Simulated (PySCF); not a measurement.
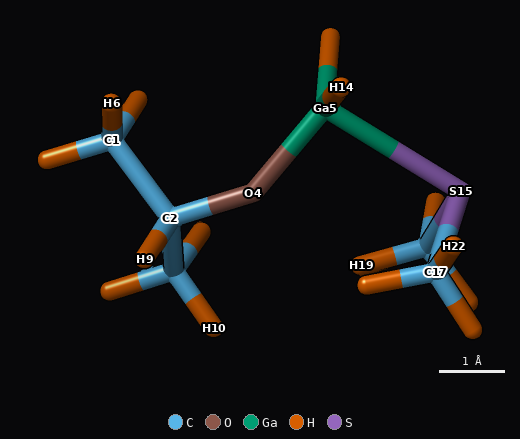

*The starting structure (stick view, seen at a tilt; atoms are numbered from 1 in the order of the input). Sticks mark near contacts.*

## Geometry relaxation of C5H15GaOS (part 1 of 3)

- system: C5H15GaOS, SMILES CC(C)[O][GaH2-][S+](C)C
- method: PBE0-D3(BJ)/ma-def2-SVP geometry optimisation, gas phase (PySCF 2.14.0)

**The input**
```
{"job": {"xc": "PBE0", "basis": "ma-def2-SVP", "d3": "d3bj", "grid": 1, "kind": "geom"}, "charge": 0, "multiplicity": 1}
C     -0.545039    -0.004611     0.827045
C     -0.120402    -0.522454    -0.544161
C     -0.821699     0.264544    -1.653514
O      1.273558    -0.443923    -0.696861
Ga     2.781203     0.152048    -0.045820
H     -0.024503    -0.567282     1.601852
H     -0.263860     1.045210     0.915827
H     -1.618576    -0.108117     0.965820
H     -0.405889    -1.583093    -0.629836
H     -0.546800    -0.128892    -2.631139
H     -1.900155     0.189448    -1.540109
H     -0.529135     1.312189    -1.596765
H      2.848920     1.608579     0.478121
H      3.649860    -0.970401     0.567917
S      4.013746     0.356962    -2.247312
C      2.719593     1.207186    -3.192132
C      3.671597    -1.359046    -2.720916
H      2.774144     2.260137    -2.928300
H      1.747612     0.802464    -2.920203
H      2.918629     1.079393    -4.252429
H      3.784744    -1.458220    -3.796573
H      4.403244    -1.979186    -2.208636
H      2.666162    -1.628969    -2.400885
```

The first line tells a small driver script what to run in PySCF; the rest is the geometry in Å.

Hardware: 1 CPU thread, shared host.

Run as:
```bash
OMP_NUM_THREADS=1 python <driver script> task.json out
```

**What the program printed**
```
step   0  E = -2596.58238244  max force = 0.034363
step   1  E = -2596.58974498  max force = 0.017447
step   2  E = -2596.59035700  max force = 0.005250
step   3  E = -2596.59069187  max force = 0.006565
step   4  E = -2596.59092555  max force = 0.001219
step   5  E = -2596.59098405  max force = 0.000616
step   6  E = -2596.59101269  max force = 0.000280
step   7  E = -2596.59101090  max force = 0.001514
step   8  E = -2596.59103134  max force = 0.001215
step   9  E = -2596.59110246  max force = 0.000760
step  10  E = -2596.59117879  max force = 0.000756
step  11  E = -2596.59129088  max force = 0.001065
step  12  E = -2596.59135891  max force = 0.001824
step  13  E = -2596.59153196  max force = 0.004223
step  14  E = -2596.59175053  max force = 0.004051
step  15  E = -2596.59194408  max force = 0.001968
step  16  E = -2596.59203931  max force = 0.000791
step  17  E = -2596.59205781  max force = 0.000524
step  18  E = -2596.59209014  max force = 0.000597
step  19  E = -2596.59210358  max force = 0.000712
step  20  E = -2596.59211370  max force = 0.000497
step  21  E = -2596.59212180  max force = 0.000464
step  22  E = -2596.59213034  max force = 0.000307
optimisation converged
```

**Trajectory as extended XYZ (Å, eV, eV/Å), 23 frames, from step=0 to step=22**
```
23
Properties=species:S:1:pos:R:3:forces:R:3 step=0 energy=-70656.60554
C    -0.5450   -0.0046    0.8270    0.3359  -0.3264  -0.5437
C    -0.1204   -0.5224   -0.5442    0.4967   0.7263   0.0659
C    -0.8217    0.2645   -1.6535    0.4034  -0.5085   0.4646
O     1.2736   -0.4439   -0.6969   -1.7670  -0.8286  -1.1237
Ga    2.7812    0.1520   -0.0458    1.2182   0.6187   0.8501
H    -0.0245   -0.5673    1.6018    0.0886  -0.1767   0.3480
H    -0.2639    1.0452    0.9158    0.0166   0.3925   0.0941
H    -1.6186   -0.1081    0.9658   -0.4417  -0.0009   0.1542
H    -0.4059   -1.5831   -0.6298   -0.0907  -0.2036  -0.0072
H    -0.5468   -0.1289   -2.6311    0.0843  -0.1157  -0.3820
H    -1.9002    0.1895   -1.5401   -0.5056   0.0222  -0.0309
H    -0.5291    1.3122   -1.5968    0.0660   0.4260  -0.0088
H     2.8489    1.6086    0.4781   -0.0577   0.4583   0.0581
H     3.6499   -0.9704    0.5679    0.3280  -0.3793   0.1105
S     4.0137    0.3570   -2.2473   -0.3645  -0.0952   0.0660
C     2.7196    1.2072   -3.1921    0.4293  -0.2933   0.2328
C     3.6716   -1.3591   -2.7209    0.0959   0.4494   0.0380
H     2.7741    2.2601   -2.9283    0.0049   0.3839   0.0786
H     1.7476    0.8025   -2.9202   -0.3442  -0.1423   0.1279
H     2.9186    1.0794   -4.2524    0.0368   0.0052  -0.4330
H     3.7847   -1.4582   -3.7966    0.0706  -0.1110  -0.4299
H     4.4032   -1.9792   -2.2086    0.2473  -0.2214   0.1567
H     2.6662   -1.6290   -2.4009   -0.3507  -0.0797   0.1137
23
Properties=species:S:1:pos:R:3:forces:R:3 step=1 energy=-70656.80589
C    -0.4148    0.0064    0.8059    0.0106  -0.0219  -0.0501
C    -0.1125   -0.5119   -0.5933   -0.0878   0.0106   0.0152
C    -0.8431    0.3038   -1.6534   -0.0744  -0.0652   0.0345
O     1.2473   -0.5374   -0.8742    0.8972   0.1695   0.0968
Ga    2.7652    0.1433   -0.0067   -0.3344  -0.1391  -0.0917
H     0.1164   -0.5938    1.5617   -0.0325  -0.0118   0.0247
H    -0.0833    1.0541    0.9010   -0.0453   0.0023   0.0279
H    -1.4943   -0.0406    1.0220    0.0413   0.0228   0.0530
H    -0.4767   -1.5611   -0.6595   -0.0902   0.0689   0.0479
H    -0.6460   -0.1067   -2.6557    0.0077   0.0143  -0.0053
H    -1.9323    0.2918   -1.4896   -0.0178   0.0177  -0.0202
H    -0.5002    1.3509   -1.6297   -0.0143   0.0220  -0.0037
H     2.7349    1.6325    0.5245   -0.0988  -0.0873  -0.0865
H     3.6789   -0.9815    0.6272   -0.0905   0.0345  -0.0579
S     3.9522    0.3542   -2.2121   -0.1216  -0.0698   0.0397
C     2.6556    1.1659   -3.1690    0.0079   0.0567  -0.0163
C     3.6829   -1.3629   -2.7112    0.0072  -0.0226  -0.0099
H     2.6783    2.2321   -2.9058   -0.0043  -0.0018  -0.0082
H     1.6825    0.7346   -2.8978    0.0072  -0.0260   0.0349
H     2.8597    1.0499   -4.2420    0.0221   0.0080  -0.0073
H     3.8153   -1.4595   -3.7972    0.0317   0.0104  -0.0095
H     4.4341   -1.9728   -2.1924    0.0090   0.0022   0.0004
H     2.6732   -1.6684   -2.4012   -0.0299   0.0056  -0.0085
23
Properties=species:S:1:pos:R:3:forces:R:3 step=2 energy=-70656.82254
C    -0.2311    0.0501    0.8642   -0.0627   0.0199   0.0001
C    -0.0750   -0.4880   -0.5503   -0.0976  -0.1664  -0.1971
C    -0.8589    0.3500   -1.5525    0.0008   0.0167  -0.0211
O     1.2583   -0.5951   -0.9645    0.0502   0.1439   0.2700
Ga    2.7235    0.0900   -0.0573    0.0454  -0.0439  -0.1372
H     0.3302   -0.5685    1.5838   -0.0097   0.0004   0.0141
H     0.1343    1.0888    0.9321   -0.0277  -0.0355   0.0191
H    -1.2907    0.0422    1.1685    0.0526   0.0060   0.0311
H    -0.5071   -1.5120   -0.5662   -0.0135   0.0214   0.0227
H    -0.6936   -0.0338   -2.5714   -0.0216   0.0006   0.0126
H    -1.9419    0.3258   -1.3523    0.0017   0.0120   0.0252
H    -0.5250    1.4007   -1.5208   -0.0092   0.0060  -0.0128
H     2.6282    1.5870    0.4155    0.0016   0.0117  -0.0091
H     3.6335   -1.0074    0.6043   -0.0049  -0.0262   0.0458
S     3.8907    0.2762   -2.2517    0.0798   0.0211  -0.0807
C     2.6275    1.1575   -3.1904   -0.0200  -0.0192  -0.0070
C     3.5915   -1.4159   -2.8140    0.0054   0.0119   0.0167
H     2.6779    2.2154   -2.9003    0.0135  -0.0034   0.0098
H     1.6439    0.7426   -2.9291    0.0079   0.0033  -0.0081
H     2.8348    1.0619   -4.2651    0.0018   0.0102   0.0016
H     3.7680   -1.4852   -3.8960    0.0248   0.0199   0.0000
H     4.3071   -2.0578   -2.2830   -0.0106  -0.0119  -0.0053
H     2.5622   -1.6995   -2.5516   -0.0080   0.0016   0.0093
23
Properties=species:S:1:pos:R:3:forces:R:3 step=3 energy=-70656.83165
C    -0.3157   -0.0257    0.8716    0.0168   0.0408   0.0390
C    -0.0671   -0.5118   -0.5515    0.0731   0.0259   0.0882
C    -0.8806    0.2914   -1.5586    0.0472   0.0638  -0.0629
O     1.2899   -0.4936   -0.9018   -0.3376  -0.1414  -0.1045
Ga    2.7750    0.1622   -0.0425    0.0415   0.0295   0.0027
H     0.2495   -0.6308    1.6001    0.0082   0.0098  -0.0300
H    -0.0112    1.0286    0.9831    0.0132  -0.0070  -0.0006
H    -1.3816   -0.0940    1.1426    0.0117  -0.0194  -0.0227
H    -0.4237   -1.5625   -0.6012    0.0515  -0.0265  -0.0290
H    -0.7062   -0.0889   -2.5778   -0.0088   0.0117   0.0161
H    -1.9625    0.2343   -1.3550    0.0355  -0.0281   0.0168
H    -0.5843    1.3545   -1.5331   -0.0073  -0.0343   0.0058
H     2.6916    1.6798    0.3616    0.0369   0.0318   0.0309
H     3.6641   -0.9343    0.6509   -0.0065   0.0009   0.0307
S     3.9329    0.2804   -2.2592    0.0639   0.0296  -0.0214
C     2.6898    1.2078   -3.1786   -0.0404  -0.0174  -0.0327
C     3.5838   -1.3951   -2.8383    0.0006   0.0072   0.0199
H     2.7650    2.2595   -2.8693    0.0102  -0.0277   0.0093
H     1.6974    0.8105   -2.9200    0.0099   0.0239  -0.0141
H     2.8918    1.1276   -4.2563   -0.0102   0.0074   0.0258
H     3.7763   -1.4611   -3.9187    0.0005   0.0138   0.0273
H     4.2704   -2.0657   -2.3033   -0.0272  -0.0014  -0.0088
H     2.5416   -1.6473   -2.5923    0.0172   0.0070   0.0142
23
Properties=species:S:1:pos:R:3:forces:R:3 step=4 energy=-70656.83801
C    -0.2973   -0.0326    0.8714    0.0041   0.0021  -0.0140
C    -0.0880   -0.5190   -0.5577   -0.0049   0.0242   0.0068
C    -0.9010    0.3059   -1.5483    0.0068  -0.0133  -0.0026
O     1.2574   -0.5285   -0.9378    0.0627  -0.0043  -0.0330
Ga    2.7450    0.1433   -0.0732   -0.0127   0.0183   0.0411
H     0.2811   -0.6443    1.5828    0.0065  -0.0072  -0.0038
H     0.0198    1.0180    0.9764    0.0029   0.0072   0.0042
H    -1.3571   -0.0950    1.1638   -0.0045  -0.0049   0.0067
H    -0.4603   -1.5644   -0.6085   -0.0002  -0.0038  -0.0038
H    -0.7412   -0.0667   -2.5717   -0.0047   0.0008  -0.0067
H    -1.9799    0.2551   -1.3320   -0.0047  -0.0005   0.0062
H    -0.5923    1.3638   -1.5144    0.0020   0.0067   0.0087
H     2.6728    1.6560    0.3635   -0.0046  -0.0080  -0.0100
H     3.6221   -0.9564    0.6341   -0.0023   0.0008  -0.0051
S     3.9495    0.3044   -2.2616   -0.0416  -0.0070   0.0466
C     2.6926    1.2086   -3.1883    0.0034   0.0051  -0.0084
C     3.6151   -1.3806   -2.8204    0.0013  -0.0095  -0.0281
H     2.7578    2.2609   -2.8808   -0.0009  -0.0012   0.0010
H     1.7038    0.8035   -2.9308   -0.0051  -0.0036  -0.0006
H     2.8968    1.1282   -4.2645   -0.0003   0.0017  -0.0060
H     3.8056   -1.4538   -3.8999   -0.0032  -0.0093   0.0007
H     4.3058   -2.0428   -2.2814    0.0004   0.0049   0.0051
H     2.5758   -1.6382   -2.5687   -0.0004   0.0006  -0.0051
23
Properties=species:S:1:pos:R:3:forces:R:3 step=5 energy=-70656.83960
C    -0.2657   -0.0518    0.8792    0.0003   0.0032  -0.0137
C    -0.0738   -0.5193   -0.5587   -0.0172  -0.0019   0.0003
C    -0.9032    0.3145   -1.5276    0.0016  -0.0143  -0.0028
O     1.2664   -0.5183   -0.9562    0.0317   0.0100   0.0133
Ga    2.7453    0.1562   -0.0756   -0.0068   0.0026  -0.0046
H     0.3267   -0.6690    1.5743    0.0029  -0.0078  -0.0018
H     0.0473    0.9995    0.9922   -0.0030   0.0024   0.0049
H    -1.3208   -0.1238    1.1862    0.0002  -0.0032   0.0084
H    -0.4419   -1.5659   -0.6181   -0.0090   0.0010   0.0020
H    -0.7587   -0.0468   -2.5573   -0.0031   0.0045  -0.0058
H    -1.9786    0.2586   -1.2952   -0.0042   0.0013   0.0043
H    -0.5961    1.3726   -1.4866    0.0015   0.0054   0.0068
H     2.6709    1.6709    0.3514   -0.0046  -0.0016  -0.0064
H     3.6202   -0.9381    0.6423   -0.0033  -0.0002  -0.0008
S     3.9308    0.3006   -2.2690   -0.0010  -0.0063  -0.0117
C     2.6798    1.2093   -3.1996    0.0072   0.0068   0.0106
C     3.5932   -1.3825   -2.8325    0.0046  -0.0005  -0.0021
H     2.7458    2.2605   -2.8884   -0.0035   0.0037  -0.0021
H     1.6893    0.8053   -2.9475   -0.0022  -0.0047   0.0050
H     2.8888    1.1317   -4.2751    0.0057  -0.0003  -0.0046
H     3.7909   -1.4564   -3.9105    0.0040  -0.0013  -0.0047
H     4.2766   -2.0478   -2.2882    0.0023  -0.0006   0.0020
H     2.5511   -1.6346   -2.5880   -0.0041   0.0018   0.0033
23
Properties=species:S:1:pos:R:3:forces:R:3 step=6 energy=-70656.84038
C    -0.2470   -0.0835    0.8885   -0.0033   0.0073  -0.0011
C    -0.0722   -0.5222   -0.5605   -0.0033  -0.0104   0.0018
C    -0.9170    0.3260   -1.5026   -0.0010  -0.0019  -0.0117
O     1.2641   -0.5072   -0.9736   -0.0131  -0.0032   0.0144
Ga    2.7389    0.1702   -0.0891    0.0098  -0.0007  -0.0093
H     0.3600   -0.7093    1.5632    0.0011  -0.0051  -0.0052
H     0.0589    0.9683    1.0171   -0.0022  -0.0024   0.0045
H    -1.2968   -0.1695    1.2105    0.0033  -0.0029   0.0024
H    -0.4371   -1.5691   -0.6347    0.0002   0.0020  -0.0018
H    -0.7861   -0.0162   -2.5407   -0.0026   0.0061  -0.0004
H    -1.9890    0.2633   -1.2560    0.0012   0.0006   0.0031
H    -0.6115    1.3842   -1.4470   -0.0005  -0.0014   0.0061
H     2.6612    1.6900    0.3179    0.0019   0.0039  -0.0007
H     3.6074   -0.9175    0.6454   -0.0022  -0.0005   0.0065
S     3.9321    0.2967   -2.2781    0.0108   0.0049  -0.0077
C     2.6874    1.2170   -3.2054   -0.0023  -0.0030  -0.0087
C     3.5867   -1.3832   -2.8468   -0.0025   0.0058   0.0073
H     2.7567    2.2661   -2.8880    0.0010  -0.0005   0.0005
H     1.6947    0.8152   -2.9568    0.0030   0.0011  -0.0007
H     2.8986    1.1448   -4.2811   -0.0005   0.0011   0.0013
H     3.7909   -1.4574   -3.9236    0.0008   0.0015  -0.0010
H     4.2627   -2.0531   -2.2986    0.0000  -0.0009  -0.0003
H     2.5415   -1.6281   -2.6079    0.0003  -0.0013   0.0007
```

The PBE0-D3(BJ)/ma-def2-SVP geometry optimisation behind this (23 atoms in its input) took 23 min on one thread of AMD EPYC 7R43, with a peak memory of 1.6 GiB. The machine was shared with other jobs, which can slow a run.
